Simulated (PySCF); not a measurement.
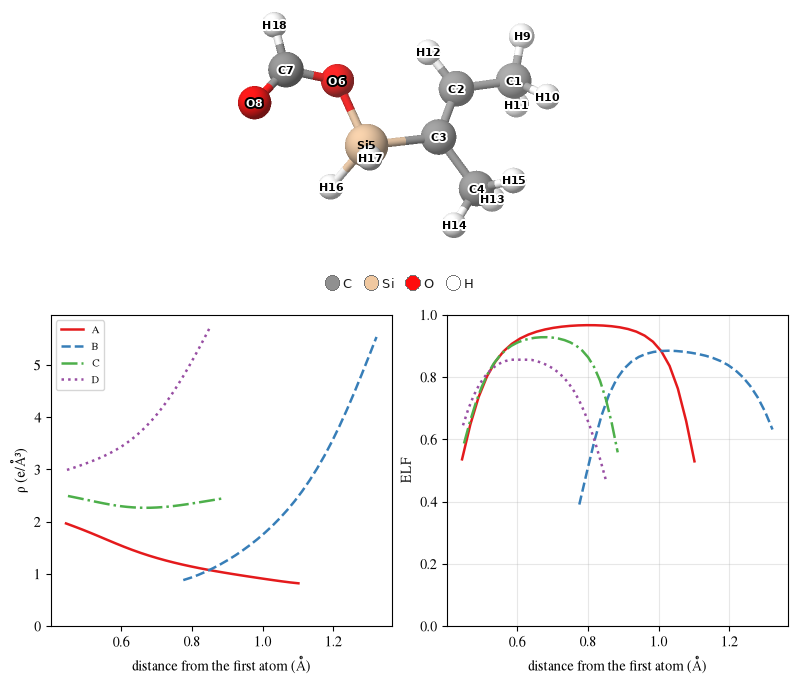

C₅H₁₀O₂Si (SMILES C/C=C(\C)[SiH2]OC=O). Total electron density and ELF along straight lines between neighbouring atoms. The curves leave out the atomic cores. The structure is drawn too.

Geometry: GFN2-xTB.

All numbers below come from PBE0/pcSseg-1, SCF density, gas phase, non-relativistic (PySCF).

```tsv
atom	x (Å)	y (Å)	z (Å)
C	2.4190	1.1234	0.0403
C	0.9534	0.8336	0.0035
C	0.4249	-0.3925	0.0069
C	1.3087	-1.6071	0.0538
Si	-1.4198	-0.7222	-0.0321
O	-2.0789	0.8212	-0.0343
C	-3.3689	1.0111	-0.0776
O	-4.1993	0.1540	-0.1254
H	2.6048	2.1785	0.2214
H	2.9088	0.5395	0.8188
H	2.8824	0.8507	-0.9091
H	0.2951	1.6892	-0.0362
H	2.0527	-1.5734	-0.7405
H	0.7265	-2.5169	-0.0544
H	1.8411	-1.6532	1.0035
H	-1.8501	-1.4054	-1.2504
H	-1.8971	-1.4139	1.1642
H	-3.6122	2.0897	-0.0641
```

Which curve belongs to which contact (C–C, C–O, C–Si and Si–O)? The first atom named is at distance zero.

Answer. Curve A: C–Si (1.87 Å): ρ is about 0.97 e/Å³ halfway; the ELF peaks at about 0.95 between the atoms: a covalent bond. Curve B: Si–O (1.68 Å): the density is about 1 e/Å³ at the midpoint; the ELF peaks at about 0.90 between the atoms (a shared but strongly polarised pair). Curve C: C–C (1.34 Å): ρ at the midpoint is about 2.3 e/Å³; the ELF peaks at about 0.95 between the atoms; a short, multiple covalent bond. Curve D: C–O (1.19 Å): the density is about 3.4 e/Å³ at the midpoint; the ELF peaks at about 0.85 between the atoms; a multiple bond.

Cost: the PBE0/pcSseg-1 NMR shielding run behind this (18 atoms in its input) took 39 s of wall time on one thread of Arm Neoverse V2, with a peak memory of 0.9 GiB. The host was shared, so the time is rough.
